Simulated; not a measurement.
**F$_{3}$H$_{4}$O$_{2}$Si$_{2}$···H$_{3}$O: density, localisation and related maps**

```yaml
atoms:
  - { symbol: Si, position_ang: [-1.1264, 0.4624, 0.5366] }
  - { symbol: O, position_ang: [0.2267, 0.0111, -0.4127] }
  - { symbol: Si, position_ang: [0.1745, -0.0178, -2.0962] }
  - { symbol: F, position_ang: [-2.0009, 0.7347, -0.8177] }
  - { symbol: F, position_ang: [-1.0873, 1.9730, 1.0298] }
  - { symbol: O, position_ang: [-2.1620, -0.6366, 1.1472] }
  - { symbol: H, position_ang: [1.2172, -0.0690, 1.7427] }
  - { symbol: F, position_ang: [-0.0129, 0.0921, 2.0113] }
  - { symbol: H, position_ang: [1.4324, -0.1602, 0.2439] }
  - { symbol: O, position_ang: [2.0914, -0.1940, 1.0936] }
  - { symbol: H, position_ang: [-0.0432, 1.3296, -2.6586] }
  - { symbol: H, position_ang: [1.5472, -0.4780, -2.4443] }
  - { symbol: H, position_ang: [-0.8068, -1.0082, -2.5819] }
  - { symbol: H, position_ang: [-1.9197, -0.9655, 2.0136] }
  - { symbol: H, position_ang: [2.4699, -1.0738, 1.1926] }
```

A transition-state structure; geometry: PBE0-D4/def2-TZVP.

The calculation used RKS PBE0-D4/def2-TZVPP.

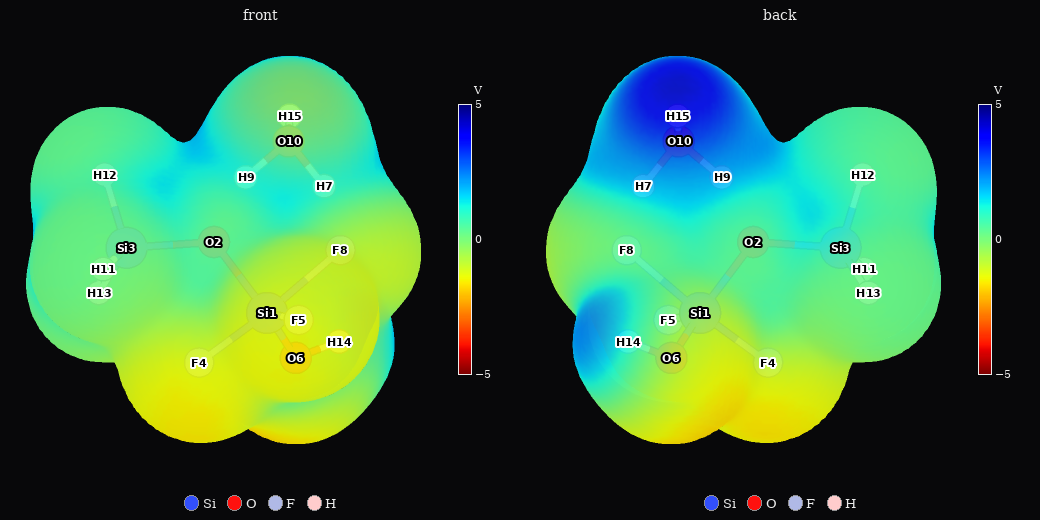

Figure 1. The electrostatic potential painted on the density surface at 0.002 e/bohr³, seen from the front and from behind; the colour scale runs from red (negative) to blue (positive).

Where is the surface potential most negative and most positive?

Answer. The most negative region (about −1.7 V) lies over O6, the most positive (about +4.0 V) over H15. O6 is a likely acceptor of a hydrogen bond.

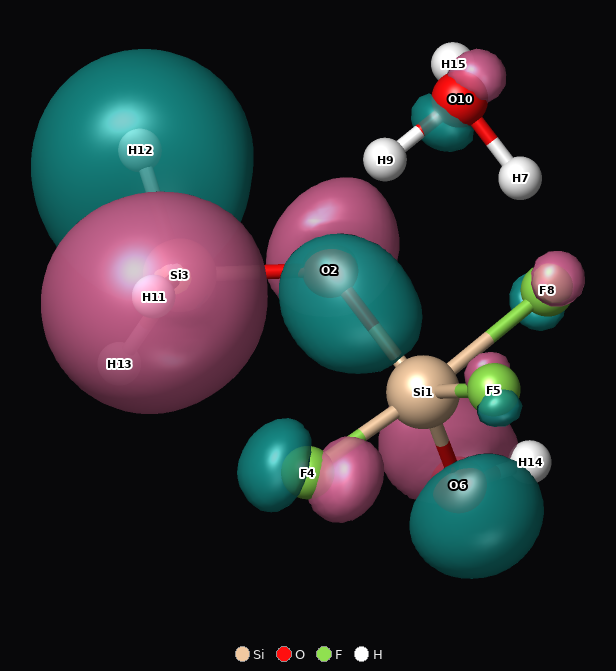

Figure 2. The HOMO−1 at ±0.08 Å⁻³ᐟ² (teal and pink are the two phases), seen at a tilt.

Describe this orbital and give its energy.

Answer. It lies mainly on Si3 (about 30 %), H11 (about 20 %), H12 (about 20 %), O2 (about 10 %) and O6 (about 10 %). Its energy is −9.60 eV.

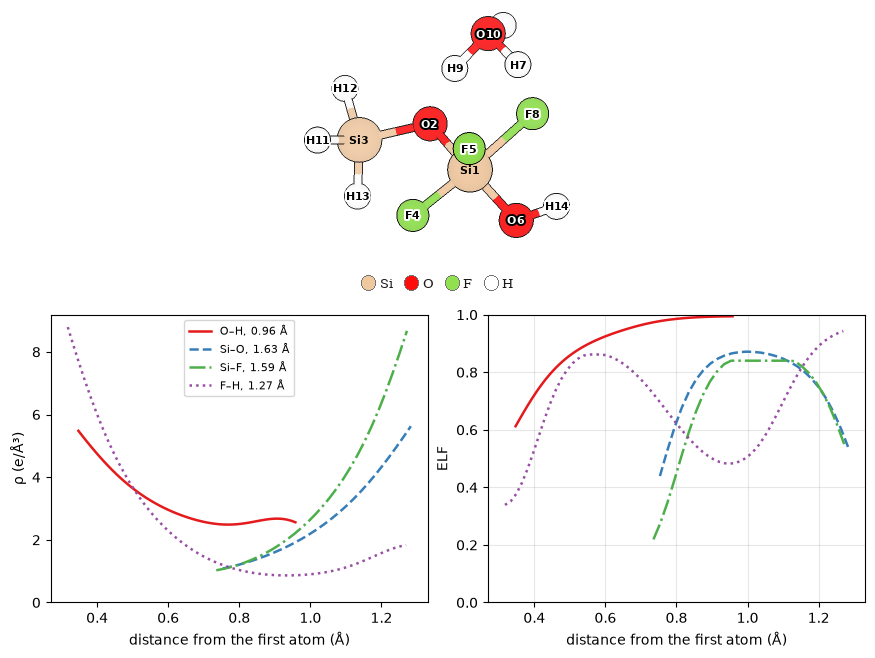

Figure 3. Total electron density and electron localisation function along straight lines between neighbouring atoms. The curves leave out the atomic cores. The structure is drawn too.

Compare the contacts.

Answer. O–H (0.96 Å): the density is about 3.8 e/Å³ at the midpoint; the ELF climbs to about 1 towards the hydrogen, as it does in any bond to H (an ordinary covalent bond to hydrogen).
Si–O (1.63 Å): ρ at the midpoint is about 1.3 e/Å³; the ELF peaks at about 0.85 between the atoms; a polar covalent bond.
Si–F (1.59 Å): ρ at the midpoint is about 1.2 e/Å³; the ELF peaks at about 0.85 in the valence shell of F, 0.6 Å from its nucleus, and is about 0.45 at the midpoint.
F8···H7 (1.27 Å): the density falls to about 0.86 e/Å³ on the way; the ELF peaks at about 0.85 between the atoms.

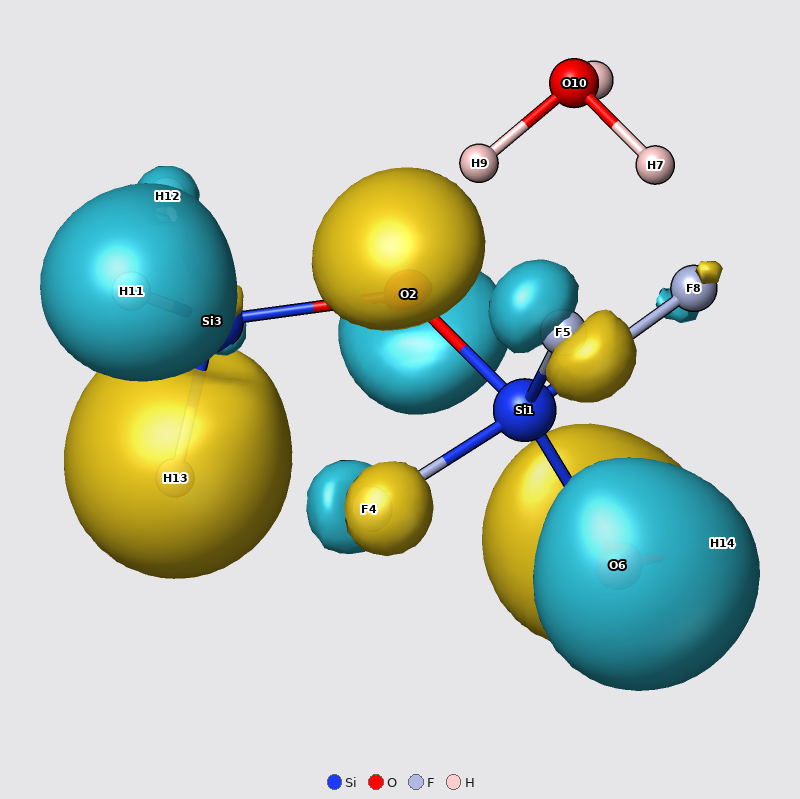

Figure 4. The HOMO at ±0.1 Å⁻³ᐟ² (yellow and cyan are the two phases), seen at a tilt.

Where does this orbital lie, and at what energy?

Answer. It lies mainly on O6 (about 40 %), O2 (about 15 %), Si3 (about 15 %), H13 (about 10 %) and H11 (about 5 %). Its energy is −9.36 eV.

Time and hardware: the PBE0-D4/def2-TZVPP run behind this (15 atoms in its input) took 10 s of wall time on one NVIDIA H100 GPU, with 5 threads of AMD EPYC 7R13. Launch command: `dft run in.yaml --threads 5 --pin off --events-out ev --progress --plain --max-ram 66560MiB --backend cuda --devices 0, --max-vram 37GiB`. The host and GPU were shared with other jobs. The program was a development build.
